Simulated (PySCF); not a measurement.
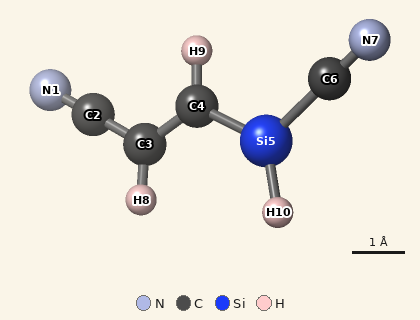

*The structure (ball-and-stick view, seen at a tilt; atoms are numbered from 1 in the order of the input).*

Run report: C4H3N2Si, EPR calculation

The run: EPR calculation of C4H3N2Si, multiplicity 2. Method and program: UKS B3LYP, pcH-1 on C H N Si, non-relativistic, mean-field spin-orbit, GIAO (PySCF 2.14.0).

It belongs to a series of runs on one base structure; here: H removed from sp3 C.

What the program printed
```
UKS, coarse grid
  cycle   1  E = -553.04427954  |g| = 4.43e-01
  cycle   2  E = -552.59548263  |g| = 1.03e+00
  cycle   3  E = -553.14958697  |g| = 1.34e-01
  cycle   4  E = -553.15613686  |g| = 6.97e-02
  cycle   5  E = -553.15881684  |g| = 1.80e-02
  cycle   6  E = -553.15903838  |g| = 7.91e-03
  cycle   7  E = -553.15908572  |g| = 8.46e-03
  cycle   8  E = -553.15913461  |g| = 1.94e-03
  cycle   9  E = -553.15914298  |g| = 8.23e-04
UKS, final grid
  cycle   1  E = -553.15912810  |g| = 8.02e-04
  cycle   2  E = -553.15912798  |g| = 1.37e-03
  cycle   3  E = -553.15912887  |g| = 4.45e-04
  cycle   4  E = -553.15912901  |g| = 2.04e-04
  cycle   5  E = -553.15912916  |g| = 1.20e-04
  cycle   6  E = -553.15912917  |g| = 3.71e-05
  cycle   7  E = -553.15912917  |g| = 2.28e-05
E = -553.15912917 Eh   <S^2> = 0.7740 (exact 0.7500)
g shifts (ppm)      1          2          3
  rmc          -156       -156       -156
  gc             -6         32         38
  oz_so          44        818       1913
  total        -118        693       1794
hyperfine (MHz)  atom isotope    a_iso     a_fc   dipolar eigenvalues
    0   14N       3.50       3.50     -7.22     -5.49     12.71
    1   13C     -26.38     -26.39     -8.62     -0.33      8.95
    2   13C      31.17      31.22    -28.44    -27.02     55.45
    3   13C     -36.64     -36.64    -21.28      8.70     12.58
    4  29Si    -130.32    -131.44   -156.46     77.88     78.59
    5   13C     -30.05     -30.06     -7.60      0.12      7.48
    6   14N       3.60       3.64     -7.51     -5.53     13.04
    7    1H     -23.39     -23.39    -10.23     -1.41     11.64
    8    1H       8.38       8.38     -4.01     -2.09      6.10
    9    1H     -44.83     -44.84     -9.39      3.20      6.19
```

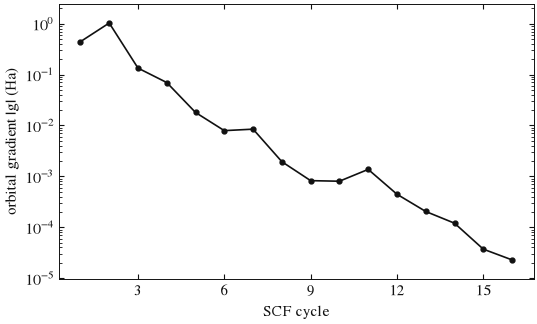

*Convergence of the self-consistent field: orbital gradient |g| against the SCF cycle.*

All cycles printed in the log are drawn one after another.

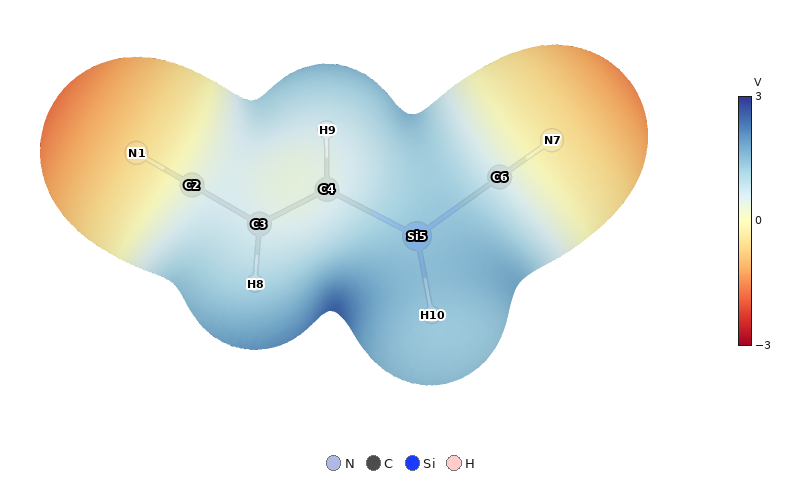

*The electrostatic potential painted on the density surface at 0.002 e/bohr³, seen at a tilt; red is negative and blue positive.*

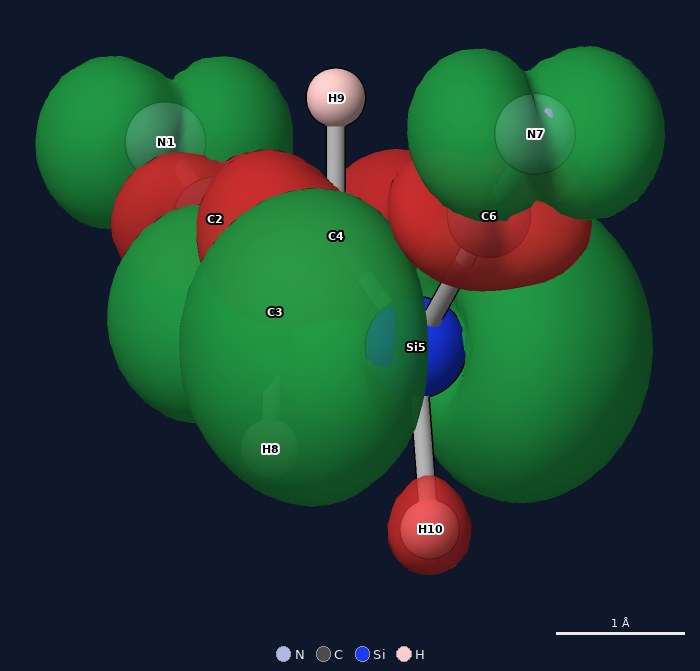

*Isosurfaces of the spin density (α minus β) at +0.015 (green) and −0.015 e/Å³ (red), seen at an oblique angle.*

The unpaired spin (1 electron) lies mostly on Si5 (about 0.6), C3 (about 0.2), N1 (about 0.1) and N7 (about 0.1), in electrons by Hirshfeld's partition.

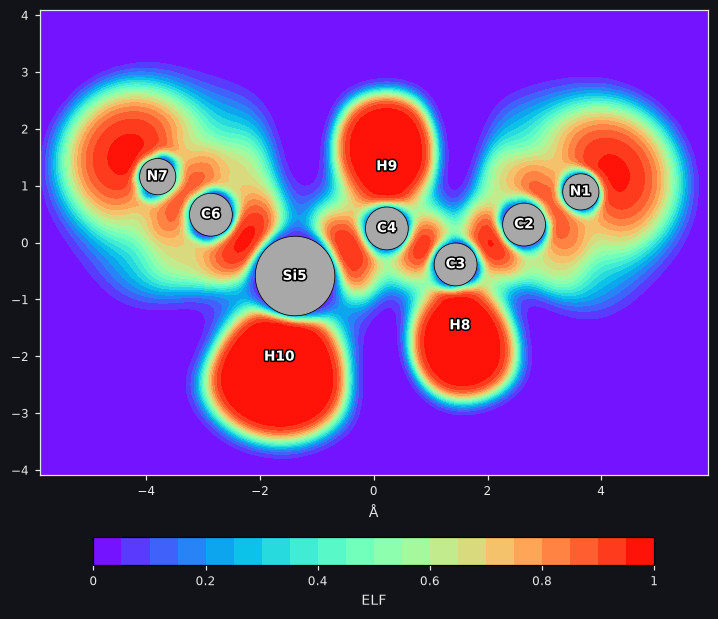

*Electron localisation function on the molecular plane. Grey discs, where drawn, cover atomic cores.*

Atoms in the plane: N, C, Si and H. C–N (1.15 Å): the ELF peaks at about 0.85 between the atoms; a multiple bond by its length, whose ELF region spreads away from the axis. C–C (1.37 Å): the ELF peaks at about 0.95 between the atoms, which marks localised, shared-pair bonding. C–Si (1.82 Å): the ELF peaks at about 0.95 between the atoms (localised, shared-pair bonding). C–H (1.08 Å): the ELF climbs to about 1 towards the hydrogen, as it does in any bond to H; a covalent bond by its length. Si–H (1.45 Å): the ELF climbs to about 1 towards the hydrogen.

The run was set up as follows.

Input
```
{"job": {"kind": "epr", "basis": "pcH-1"}, "charge": 0, "multiplicity": 2}
N     -2.928613     2.310131    -0.364195
C     -2.244893     1.383147    -0.358923
C     -1.421946     0.258460    -0.354716
C     -0.112518     0.317631     0.028425
Si     1.027877    -1.097953     0.061394
C      2.735748    -0.758536     0.627444
N      3.811327    -0.555100     0.984001
H     -1.885447    -0.665815    -0.672862
H      0.273540     1.285026     0.334120
H      0.753808    -2.472336    -0.307216
```

The first line tells a small driver script what to run in PySCF; the rest is the geometry in Å.

Command:
```bash
OMP_NUM_THREADS=1 python <driver script> task.json out
```

Key numbers

- outcome: converged
- total energy: −553.159129 hartree
- ⟨S²⟩: 0.774
- isotropic g: 2.0031
- hardware: 1 CPU thread, shared host
- wall time: 37 s
- peak memory: 0.71 GiB

Hardware used: one thread of Arm Neoverse V2. The machine was shared with other jobs.
